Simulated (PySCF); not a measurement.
**Run report: C₅H₉ClO, spin–spin coupling calculation**

The run: spin–spin coupling calculation of C₅H₉ClO. Method and program: revPBE/pcseg-1 indirect spin-spin coupling, non-relativistic, gas phase (PySCF 2.14.0).

The geometry comes from this level: GFN2-xTB. It belongs to a series of runs on one base structure; here: revPBE/pcseg-1; guess vsap; aux def2-universal-jkfit. Figures and captions count atoms from 1; the log counts them from 0 in places.

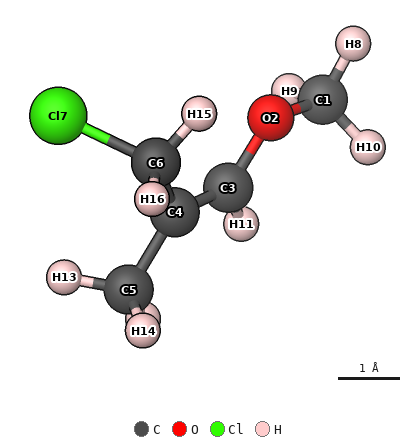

Fig. 1: The input geometry (ball-and-stick view, seen at a tilt; atoms are numbered from 1 in the order of the input). Bond lengths as drawn: C–C 1.33 to 1.50 Å, C–Cl 1.80 Å, C–H 1.08 to 1.10 Å and C–O 1.36 to 1.41 Å.

### The input
```
{"job": {"kind": "j", "xc": "revPBE", "basis": "pcseg-1", "scf": {"guess": "vsap", "aux": "def2-universal-jkfit"}}, "charge": 0, "multiplicity": 1}
C      2.742545    -0.443186    -0.085940
O      1.543999     0.282285     0.044584
C      0.404012    -0.462860     0.027857
C     -0.813530     0.073958     0.098475
C     -2.054952    -0.763355     0.082404
C     -1.003751     1.550881     0.157783
Cl    -1.612891     2.161187    -1.425094
H      3.549515     0.285002    -0.025219
H      2.792263    -0.959189    -1.050935
H      2.854794    -1.177188     0.719696
H      0.537161    -1.537776    -0.025634
H     -1.816088    -1.815914    -0.039225
H     -2.701174    -0.451182    -0.736843
H     -2.609316    -0.634137     1.011937
H     -0.062794     2.064141     0.343355
H     -1.757391     1.836277     0.891390
```

The first line tells a small driver script what to run in PySCF; the rest is the geometry in Å.

Hardware: 1 CPU thread, shared host.

Launched with:
```bash
OMP_NUM_THREADS=1 python <driver script> task.json out
```

### Log
```
final grid: 127344 points
cycle   1  E = -719.3225950634  dE =  9.889e+00  |g| = 5.852e+00  |ddm| = 2.694e+01
cycle   2  E = -683.4957302422  dE =  3.583e+01  |g| = 1.045e+01  |ddm| = 2.881e+01
cycle   3  E = -726.2014660900  dE = -4.271e+01  |g| = 3.956e+00  |ddm| = 1.195e+01
cycle   4  E = -725.9837261746  dE =  2.177e-01  |g| = 4.421e+00  |ddm| = 8.441e+00
cycle   5  E = -730.7450087075  dE = -4.761e+00  |g| = 1.232e+00  |ddm| = 6.623e+00
cycle   6  E = -730.8326852492  dE = -8.768e-02  |g| = 1.089e+00  |ddm| = 2.032e+00
cycle   7  E = -731.0746922612  dE = -2.420e-01  |g| = 3.471e-01  |ddm| = 1.278e+00
cycle   8  E = -731.0927065417  dE = -1.801e-02  |g| = 2.186e-01  |ddm| = 5.654e-01
cycle   9  E = -731.1050153853  dE = -1.231e-02  |g| = 6.532e-02  |ddm| = 2.959e-01
cycle  10  E = -731.1060608453  dE = -1.045e-03  |g| = 1.588e-02  |ddm| = 1.004e-01
cycle  11  E = -731.1061170977  dE = -5.625e-05  |g| = 7.591e-03  |ddm| = 2.885e-02
cycle  12  E = -731.1061314424  dE = -1.434e-05  |g| = 2.399e-03  |ddm| = 1.054e-02
cycle  13  E = -731.1061328547  dE = -1.412e-06  |g| = 3.054e-04  |ddm| = 3.101e-03
cycle  14  E = -731.1061328803  dE = -2.554e-08  |g| = 7.695e-05  |ddm| = 6.025e-04
cycle  15  E = -731.1061328819  dE = -1.587e-09  |g| = 1.979e-05  |ddm| = 1.339e-04
cycle  16  E = -731.1061328819  dE = -4.229e-11  |g| = 1.627e-05  |ddm| = 3.429e-05
converged SCF energy = -731.1061328819

Indirect spin-spin couplings (Hz)
  i      j    bonds     total        FC       PSO       DSO        SD
  0 C    1 O    1     14.518    15.567    -0.931    -0.117         -
  0 C    2 C    2     -0.962    -0.638    -0.290    -0.035         -
  0 C    3 C    3      4.245     4.247     0.085    -0.087         -
  0 C    7 H    1    143.687   142.963    -0.001     0.726         -
  0 C    8 H    1    143.652   142.852     0.043     0.757         -
  0 C    9 H    1    142.535   141.720     0.056     0.759         -
  0 C   10 H    3      6.072     6.005    -0.059     0.126         -
  0 C   13 H    5     -0.202    -0.129     0.157    -0.230         -
  0 C   15 H    5     -0.169    -0.079     0.198    -0.288         -
  1 O    2 C    1     17.828    14.265     3.712    -0.150         -
  1 O    3 C    2     -8.654    -9.926     1.274    -0.002         -
  1 O    4 C    3     -1.328    -1.527     0.163     0.037         -
  1 O    5 C    3     -3.219    -3.193     0.008    -0.034         -
  1 O    7 H    2    -11.959   -11.333    -0.691     0.065         -
  1 O    8 H    2     -2.086    -1.533    -0.685     0.132         -
  1 O    9 H    2     -1.912    -1.347    -0.700     0.136         -
  1 O   10 H    2     -0.517    -0.773     0.091     0.164         -
  1 O   11 H    4      0.179     0.029     0.027     0.122         -
  1 O   12 H    4     -1.236    -1.317    -0.063     0.144         -
  1 O   13 H    4     -1.072    -1.147    -0.066     0.141         -
  1 O   14 H    4      0.175     0.333     0.162    -0.320         -
  1 O   15 H    4     -0.783    -0.840    -0.049     0.105         -
  2 C    3 C    1    103.916   111.564    -7.946     0.298         -
  2 C    4 C    2      5.714     5.732    -0.020     0.002         -
  2 C    5 C    2      0.354     0.233     0.098     0.023         -
  2 C    7 H    3     10.591    10.889     0.286    -0.583         -
  2 C    8 H    3      1.165     1.292    -0.128     0.001         -
  2 C    9 H    3      1.835     1.968    -0.149     0.016         -
  2 C   10 H    1    166.993   166.088    -0.291     1.196         -
  2 C   11 H    3      5.313     5.369    -0.258     0.201         -
  2 C   12 H    3      6.576     6.674     0.170    -0.268         -
  2 C   13 H    3      6.329     6.441     0.147    -0.259         -
  2 C   14 H    3      2.680     2.888    -0.373     0.165         -
  2 C   15 H    3      4.559     4.647     0.247    -0.335         -
  3 C    4 C    1     56.214    57.062    -1.099     0.251         -
  3 C    5 C    1     52.690    54.222    -1.834     0.301         -
  3 C    7 H    4      0.277     0.397     0.212    -0.332         -
  3 C    8 H    4      0.450     0.535     0.134    -0.219         -
  3 C    9 H    4      0.402     0.489     0.141    -0.228         -
  3 C   10 H    2      5.868     7.153    -1.046    -0.239         -
  3 C   11 H    2     -2.407    -2.259    -0.111    -0.037         -
  3 C   12 H    2     -6.248    -6.326     0.031     0.047         -
  3 C   13 H    2     -5.831    -5.864     0.023     0.010         -
  3 C   14 H    2     -1.096    -0.933    -0.225     0.062         -
  3 C   15 H    2     -3.119    -3.051    -0.117     0.050         -
  4 C    5 C    2      1.434     1.545    -0.133     0.021         -
  4 C    8 H    5     -0.256    -0.213     0.093    -0.136         -
  4 C    9 H    5     -0.249    -0.206     0.091    -0.134         -
  4 C   10 H    3      3.094     3.099    -0.081     0.075         -
  4 C   11 H    1    133.778   132.201     0.846     0.731         -
  4 C   12 H    1    136.885   135.375     0.750     0.760         -
  4 C   13 H    1    134.534   132.944     0.859     0.730         -
  4 C   14 H    3      4.918     5.065     0.263    -0.410         -
  4 C   15 H    3      2.730     2.606     0.028     0.096         -
  5 C    8 H    5     -0.173    -0.121     0.124    -0.177         -
  5 C    9 H    5      0.239     0.285     0.141    -0.187         -
  5 C   10 H    3      5.184     5.299     0.302    -0.417         -
  5 C   11 H    3      7.047     7.164     0.265    -0.381         -
  5 C   12 H    3      2.743     2.707    -0.068     0.104         -
  5 C   13 H    3      1.287     1.259    -0.036     0.063         -
  5 C   14 H    1    155.659   154.752    -0.169     1.077         -
  5 C   15 H    1    156.244   155.319    -0.112     1.037         -
  7 H    8 H    2     -9.933    -9.298     1.966    -2.600         -
  7 H    9 H    2     -9.991    -9.350     1.962    -2.603         -
  7 H   10 H    4     -1.116    -0.469     1.317    -1.964         -
  7 H   11 H    6     -0.268     0.022     0.602    -0.892         -
  7 H   12 H    6     -0.366    -0.047     0.631    -0.950         -
  7 H   13 H    6     -0.361    -0.054     0.620    -0.927         -
  7 H   15 H    6     -0.274     0.001     0.593    -0.868         -
  8 H    9 H    2     -6.427    -5.864     1.922    -2.486         -
  8 H   10 H    4      0.278    -0.071    -0.553     0.901         -
  8 H   12 H    6      0.223     0.403     0.343    -0.523         -
  8 H   13 H    6      0.199     0.477     0.571    -0.849         -
  8 H   14 H    6     -0.201    -0.016     0.513    -0.698         -
  9 H   10 H    4      0.387    -0.058    -0.755     1.200         -
  9 H   12 H    6      0.159     0.426     0.566    -0.833         -
  9 H   13 H    6      0.260     0.436     0.339    -0.515         -
  9 H   15 H    6     -0.213     0.051     0.563    -0.826         -
 10 H   11 H    4      0.561    -0.132    -1.285     1.978         -
 10 H   12 H    4     -2.005    -1.702     0.678    -0.980         -
 10 H   13 H    4     -2.185    -1.889     0.600    -0.896         -
 10 H   14 H    4     -0.856    -0.223     1.069    -1.702         -
 10 H   15 H    4     -0.948    -0.411     1.115    -1.652         -
 11 H   12 H    2    -11.555   -11.171     2.006    -2.391         -
 11 H   13 H    2    -11.352   -10.914     2.044    -2.482         -
 11 H   14 H    4      1.016     1.535     1.182    -1.701         -
 11 H   15 H    4     -0.476    -0.073     1.074    -1.477         -
 12 H   13 H    2    -13.166   -12.913     2.021    -2.273         -
 12 H   14 H    4     -0.918    -0.332     1.055    -1.641         -
 12 H   15 H    4     -0.389    -0.536     0.047     0.100         -
 13 H   14 H    4     -0.570    -0.186     0.877    -1.260         -
 13 H   15 H    4     -0.193    -0.774    -0.816     1.398         -
 14 H   15 H    2     -8.553    -8.428     1.774    -1.899         -
```

### Results in brief

- outcome: converged
- total energy: −731.106133 hartree
- HOMO: −5.22 eV
- LUMO: −0.87 eV
- dipole moment: 3.43 D
- wall time: 22 s
- peak memory: 0.86 GiB

### Notes

Settings chosen away from the usual ones: revPBE/pcseg-1; guess vsap; aux def2-universal-jkfit.
